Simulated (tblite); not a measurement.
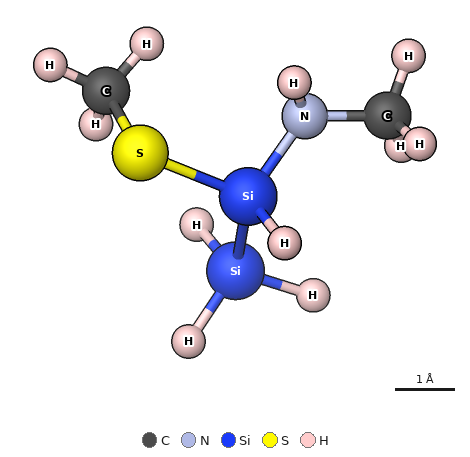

The starting structure (ball-and-stick view, seen at a tilt).

**Geometry relaxation of C2H11NSSi2**

- system: C2H11NSSi2
- method: GFN2-xTB geometry optimisation, gas phase (tblite 0.8.0)

It belongs to a series of runs on one base structure; here: H on N replaced by CH3.

### Input file
```
{"job": {"kind": "relax", "xc": "GFN2-xTB", "basis": "xTB"}, "charge": 0, "multiplicity": 1}
C     -1.619700    -1.929200    -0.219900
N     -0.511000    -1.186300     0.334400
Si    -0.486100     0.488800     0.639700
Si    -0.580400     1.838700    -1.260600
S      1.280300     0.784300     1.806300
C      2.618000     0.297700     0.689800
H     -2.507800    -1.874300     0.427600
H     -1.893700    -1.545200    -1.206800
H     -1.349400    -2.983300    -0.333300
H     -0.233900    -1.643200     1.219800
H     -1.659100     0.749400     1.517600
H     -1.798200     1.523300    -2.058100
H     -0.624800     3.275900    -0.877300
H      0.620000     1.606600    -2.116400
H      2.648200     0.946500    -0.191900
H      2.514100    -0.744300     0.396500
H      3.576400     0.406800     1.222800
```

The first line tells a small driver script what to run in tblite; the rest is the geometry in Å.

Run on 1 CPU thread, shared host.

Command:
```bash
OMP_NUM_THREADS=1 python <driver script> task.json out
```

### What the program printed
```
step      E/eV     max force
  0    -531.55321    1.454
  1    -531.61429    0.627
  2    -531.63942    0.444
  3    -531.65649    0.358
  4    -531.67004    0.425
  5    -531.68924    0.503
  6    -531.71137    0.474
  7    -531.72997    0.298
  8    -531.73900    0.327
  9    -531.74428    0.297
 10    -531.74819    0.177
 11    -531.75129    0.136
 12    -531.75366    0.130
 13    -531.75548    0.104
 14    -531.75737    0.131
 15    -531.75956    0.145
 16    -531.76190    0.174
 17    -531.76411    0.172
 18    -531.76593    0.112
 19    -531.76746    0.121
 20    -531.76891    0.124
 21    -531.77030    0.124
 22    -531.77179    0.132
 23    -531.77356    0.115
 24    -531.77569    0.120
 25    -531.77806    0.134
 26    -531.78037    0.135
 27    -531.78232    0.110
 28    -531.78409    0.109
 29    -531.78615    0.136
 30    -531.78842    0.150
 31    -531.79045    0.117
 32    -531.79207    0.119
 33    -531.79349    0.106
 34    -531.79498    0.120
 35    -531.79636    0.106
 36    -531.79726    0.063
 37    -531.79776    0.053
 38    -531.79810    0.050
 39    -531.79846    0.057
 40    -531.79890    0.052
 41    -531.79939    0.055
 42    -531.79978    0.041
 43    -531.80006    0.041
 44    -531.80027    0.039
 45    -531.80050    0.039
 46    -531.80085    0.051
 47    -531.80129    0.052
 48    -531.80175    0.058
 49    -531.80218    0.056
 50    -531.80261    0.058
 51    -531.80307    0.069
 52    -531.80358    0.059
 53    -531.80401    0.049
 54    -531.80433    0.055
 55    -531.80457    0.046
 56    -531.80476    0.036
 57    -531.80498    0.019
 58    -531.80507    0.026
 59    -531.80515    0.024
 60    -531.80521    0.018
 61    -531.80531    0.021
 62    -531.80545    0.035
 63    -531.80561    0.043
 64    -531.80573    0.031
 65    -531.80581    0.020
 66    -531.80589    0.020
 67    -531.80601    0.033
 68    -531.80618    0.044
 69    -531.80637    0.036
 70    -531.80651    0.023
 71    -531.80663    0.023
 72    -531.80675    0.040
 73    -531.80692    0.047
 74    -531.80711    0.035
 75    -531.80728    0.038
 76    -531.80742    0.038
 77    -531.80758    0.042
 78    -531.80776    0.046
 79    -531.80795    0.028
 80    -531.80809    0.026
 81    -531.80820    0.031
 82    -531.80834    0.047
 83    -531.80857    0.053
 84    -531.80889    0.047
 85    -531.80921    0.041
 86    -531.80947    0.054
 87    -531.80967    0.079
 88    -531.81005    0.074
 89    -531.81064    0.050
 90    -531.81144    0.064
 91    -531.81215    0.053
 92    -531.81262    0.075
 93    -531.81290    0.033
 94    -531.81316    0.026
 95    -531.81334    0.031
 96    -531.81353    0.025
 97    -531.81371    0.026
 98    -531.81385    0.023
 99    -531.81395    0.019
100    -531.81401    0.018
101    -531.81406    0.016
102    -531.81411    0.015
103    -531.81415    0.014
104    -531.81424    0.019
105    -531.81433    0.024
106    -531.81448    0.027
107    -531.81461    0.026
108    -531.81471    0.023
109    -531.81478    0.022
110    -531.81484    0.023
111    -531.81491    0.028
112    -531.81498    0.028
113    -531.81507    0.035
114    -531.81517    0.033
115    -531.81539    0.030
116    -531.81558    0.038
117    -531.81593    0.039
118    -531.81610    0.029
119    -531.81620    0.018
120    -531.81628    0.021
121    -531.81638    0.021
122    -531.81653    0.026
123    -531.81673    0.031
124    -531.81695    0.033
125    -531.81715    0.031
126    -531.81732    0.031
127    -531.81749    0.034
128    -531.81765    0.035
129    -531.81780    0.028
130    -531.81790    0.024
131    -531.81796    0.022
132    -531.81801    0.018
133    -531.81806    0.012
134    -531.81813    0.022
135    -531.81815    0.014
136    -531.81818    0.008
```

### Trajectory as extended XYZ (Å, eV, eV/Å), 6 of the 137 frames kept, from step=0 to step=136
```
17
Properties=species:S:1:pos:R:3:forces:R:3 step=0 energy=-531.55321
C    -1.6197   -1.9292   -0.2199   -0.2500  -0.0380  -0.1130
N    -0.5110   -1.1863    0.3344    0.3210  -1.2310   0.7050
Si   -0.4861    0.4888    0.6397   -0.9400   0.9070  -0.5370
Si   -0.5804    1.8387   -1.2606    0.0870  -0.0970  -0.0270
S     1.2803    0.7843    1.8063    0.2220   0.1670   0.5120
C     2.6180    0.2977    0.6898    0.6420   0.0310  -0.2700
H    -2.5078   -1.8743    0.4276    0.0630  -0.0020  -0.1540
H    -1.8937   -1.5452   -1.2068    0.1450   0.1030   0.2030
H    -1.3494   -2.9833   -0.3333    0.0440   0.1300   0.0130
H    -0.2339   -1.6432    1.2198    0.0280  -0.0610  -0.6920
H    -1.6591    0.7494    1.5176    0.3900   0.2640   0.1260
H    -1.7982    1.5233   -2.0581    0.3810   0.1250   0.1870
H    -0.6248    3.2759   -0.8773    0.0290  -0.3950  -0.1910
H     0.6200    1.6066   -2.1164   -0.3770   0.1670   0.1270
H     2.6482    0.9465   -0.1919   -0.1380  -0.1630   0.1960
H     2.5141   -0.7443    0.3965   -0.1300   0.0640  -0.0330
H     3.5764    0.4068    1.2228   -0.5160   0.0280  -0.0530
17
Properties=species:S:1:pos:R:3:forces:R:3 step=27 energy=-531.78232
C    -1.6003   -1.8735   -0.2540   -0.0270   0.0030  -0.0120
N    -0.5114   -1.1850    0.4050   -0.0730  -0.0410   0.0380
Si   -0.5206    0.5108    0.7268   -0.0150  -0.1040  -0.0310
Si   -0.5455    1.7050   -1.2503   -0.0290   0.0390  -0.0220
S     1.2736    0.8298    1.8868    0.0420  -0.0110   0.0240
C     2.5401    0.3170    0.6858   -0.0010   0.0000   0.0220
H    -2.5045   -1.9116    0.3620   -0.0050  -0.0230   0.0310
H    -1.8541   -1.3609   -1.1794    0.0560   0.0710  -0.0130
H    -1.3017   -2.8952   -0.4904    0.0010   0.0310  -0.0340
H    -0.1057   -1.7829    1.1133    0.0490   0.0650   0.0540
H    -1.5156    0.9709    1.7095    0.0060  -0.0400  -0.0030
H    -1.7422    1.3947   -2.0380   -0.0150  -0.0100   0.0070
H    -0.5953    3.1344   -0.9298    0.0290   0.0040  -0.0740
H     0.5931    1.4961   -2.1552   -0.0070   0.0030   0.0480
H     2.5174    0.9813   -0.1719   -0.0140  -0.0090  -0.0360
H     2.3655   -0.7110    0.3875   -0.0390  -0.0070  -0.0500
H     3.5003    0.3921    1.1824    0.0410   0.0280   0.0520
17
Properties=species:S:1:pos:R:3:forces:R:3 step=54 energy=-531.80433
C    -1.5776   -1.8269   -0.2898    0.0020   0.0020   0.0220
N    -0.5450   -1.1761    0.4840   -0.0140   0.0110   0.0020
Si   -0.5237    0.5195    0.7861    0.0090  -0.0070   0.0020
Si   -0.5594    1.6444   -1.2349   -0.0100   0.0110  -0.0120
S     1.2991    0.8266    1.9097   -0.0430   0.0160   0.0300
C     2.5375    0.3357    0.6725   -0.0140  -0.0010   0.0150
H    -2.4736   -2.0365    0.3022   -0.0220   0.0030   0.0300
H    -1.8640   -1.1786   -1.1152    0.0210   0.0030   0.0010
H    -1.2084   -2.7693   -0.6956    0.0340  -0.0060  -0.0150
H    -0.1847   -1.7823    1.2102   -0.0120  -0.0010  -0.0260
H    -1.4978    0.9901    1.7824   -0.0050   0.0000   0.0000
H    -1.7752    1.3255   -1.9907   -0.0070  -0.0070   0.0120
H    -0.5474    3.0976   -1.0556    0.0250  -0.0070   0.0000
H     0.5672    1.3126   -2.1154    0.0010   0.0080  -0.0140
H     2.5208    1.0350   -0.1582    0.0040  -0.0090  -0.0010
H     2.3219   -0.6720    0.3333    0.0210  -0.0080  -0.0390
H     3.5034    0.3666    1.1652    0.0100  -0.0050  -0.0060
17
Properties=species:S:1:pos:R:3:forces:R:3 step=82 energy=-531.80834
C    -1.5616   -1.8398   -0.2920   -0.0060   0.0050  -0.0020
N    -0.5597   -1.1701    0.5029    0.0040  -0.0030   0.0020
Si   -0.5242    0.5265    0.7863   -0.0130   0.0110   0.0100
Si   -0.5494    1.6362   -1.2437    0.0050  -0.0060   0.0040
S     1.2858    0.7930    1.9382   -0.0430   0.0160   0.0090
C     2.5204    0.3492    0.6810    0.0200   0.0000  -0.0130
H    -2.4411   -2.1189    0.2978    0.0090  -0.0070  -0.0070
H    -1.8860   -1.1725   -1.0877    0.0100  -0.0020  -0.0050
H    -1.1415   -2.7425   -0.7408   -0.0210   0.0080   0.0080
H    -0.1989   -1.7737    1.2303    0.0100  -0.0010  -0.0030
H    -1.5050    1.0289    1.7600   -0.0130  -0.0140   0.0160
H    -1.8327    1.3991   -1.9125   -0.0030   0.0070  -0.0080
H    -0.4062    3.0853   -1.0912    0.0120  -0.0030   0.0050
H     0.4949    1.2119   -2.1839   -0.0030  -0.0120  -0.0010
H     2.5215    1.0992   -0.1042    0.0140   0.0100  -0.0120
H     2.2925   -0.6297    0.2714   -0.0050  -0.0090   0.0010
H     3.4841    0.3299    1.1783    0.0220  -0.0010  -0.0040
17
Properties=species:S:1:pos:R:3:forces:R:3 step=109 energy=-531.81478
C    -1.5343   -1.8634   -0.2981    0.0030   0.0050  -0.0030
N    -0.5397   -1.1793    0.4940   -0.0060   0.0030   0.0060
Si   -0.5594    0.5154    0.7956    0.0020   0.0010  -0.0010
Si   -0.5415    1.6102   -1.2420   -0.0080  -0.0050   0.0040
S     1.2413    0.8381    1.9471   -0.0120  -0.0150   0.0100
C     2.4858    0.4151    0.6890    0.0010   0.0070   0.0010
H    -2.3957   -2.1805    0.2985   -0.0020   0.0080  -0.0010
H    -1.8885   -1.1904   -1.0765    0.0020   0.0060  -0.0030
H    -1.0981   -2.7454   -0.7712    0.0030  -0.0030   0.0050
H    -0.1525   -1.7821    1.2082   -0.0020   0.0000   0.0010
H    -1.5657    0.9742    1.7649    0.0090  -0.0060   0.0020
H    -1.9028    1.6849   -1.7804   -0.0070   0.0060  -0.0040
H    -0.0256    2.9775   -1.1508   -0.0010   0.0050   0.0040
H     0.2720    0.9311   -2.2571    0.0060  -0.0130  -0.0120
H     2.5596    1.2244   -0.0315   -0.0060   0.0050  -0.0160
H     2.2057   -0.5101    0.1957    0.0110  -0.0040   0.0020
H     3.4323    0.2923    1.2047    0.0070   0.0010   0.0060
17
Properties=species:S:1:pos:R:3:forces:R:3 step=136 energy=-531.81818
C    -1.5460   -1.8510   -0.3248    0.0000  -0.0020   0.0010
N    -0.5484   -1.2024    0.4930    0.0010  -0.0020   0.0000
Si   -0.5453    0.4898    0.8071    0.0000  -0.0020   0.0020
Si   -0.5448    1.5838   -1.2304    0.0000   0.0050   0.0040
S     1.2514    0.7954    1.9676    0.0000   0.0030   0.0000
C     2.5074    0.4486    0.6976   -0.0020   0.0020   0.0000
H    -2.4567   -2.0865    0.2358   -0.0010  -0.0020   0.0000
H    -1.8142   -1.1856   -1.1437   -0.0030  -0.0050  -0.0020
H    -1.1462   -2.7771   -0.7413   -0.0010   0.0030  -0.0040
H    -0.1980   -1.8192    1.2140    0.0000   0.0040   0.0050
H    -1.5484    0.9524    1.7779    0.0020  -0.0030   0.0050
H    -1.9220    1.7443   -1.7066    0.0010   0.0020  -0.0030
H     0.0570    2.9178   -1.1672    0.0040  -0.0030  -0.0030
H     0.1765    0.8495   -2.2771    0.0050   0.0020  -0.0050
H     2.4853    1.2287   -0.0584   -0.0080   0.0000  -0.0020
H     2.3147   -0.5210    0.2496    0.0030  -0.0010   0.0000
H     3.4706    0.4445    1.1971    0.0000  -0.0020  -0.0010
```

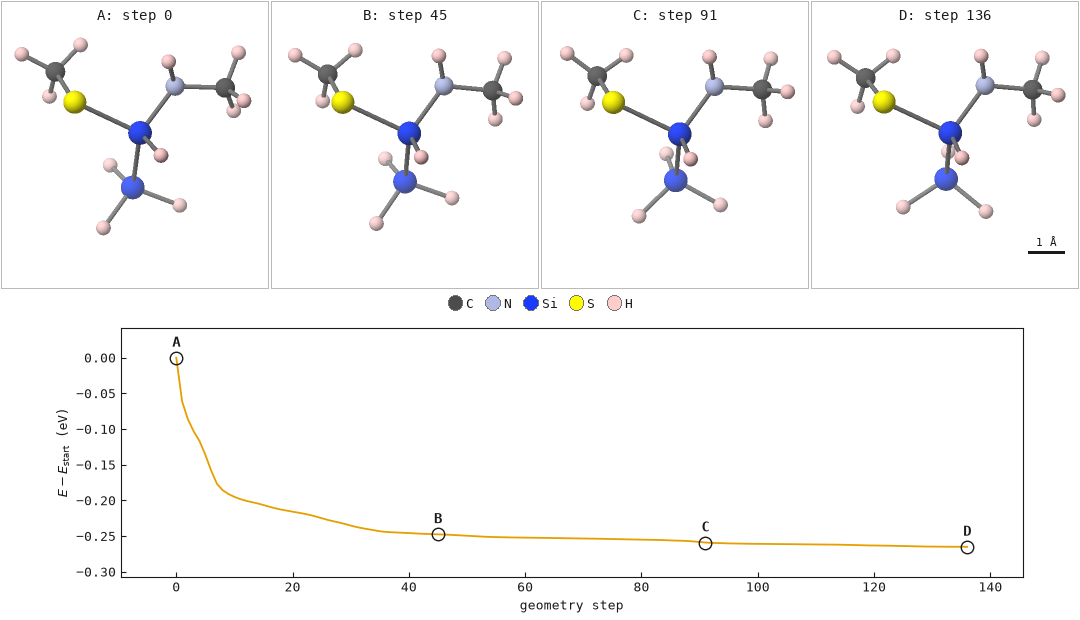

Frames of the relaxation (ball-and-stick view, seen at a tilt) above the curves, on which the letters mark them (steps are counted from 0).

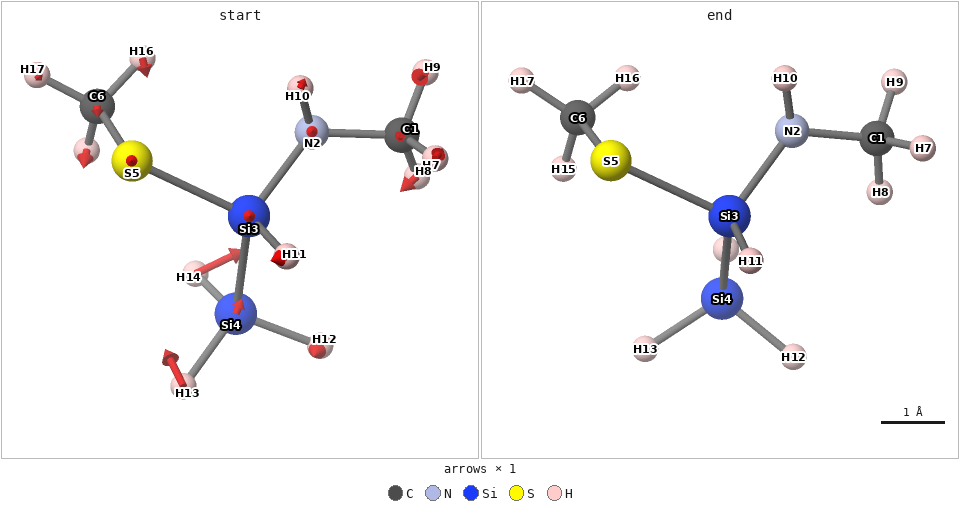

Before (left) and after (right) the relaxation, at one scale (ball-and-stick view, seen at a tilt). The red arrows give the displacements, at true length. The energy falls by 0.265 eV in 136 geometry steps. The largest force component goes from 1.2 to 0.008 eV/Å. The largest move after the best rigid fit is that of H14, 0.89 Å. Largest moves by element: H 0.89 Å, Si 0.26 Å, C 0.19 Å, S 0.17 Å, N 0.16 Å. Among the contacts that change: Si4–H13 1.488 → 1.465 Å, Si3–S5 2.137 → 2.161 Å, N2–H10 1.034 → 1.011 Å, Si3–Si4 2.333 → 2.313 Å. Among the angles that change: Si3–N2–H10 106.1° → 118.0°, N2–Si3–H11 105.5° → 115.4°, S5–Si3–H11 107.8° → 99.7°. (Atoms are counted from 1 in the order of the input.)

### Summary

| quantity | value |
| --- | --- |
| outcome | converged |
| total energy | −531.8182 eV |
| wall time | 1.8 s |
| peak memory | 0.18 GiB |

Hardware used: one thread of Arm Neoverse N1. The machine was shared with other jobs.
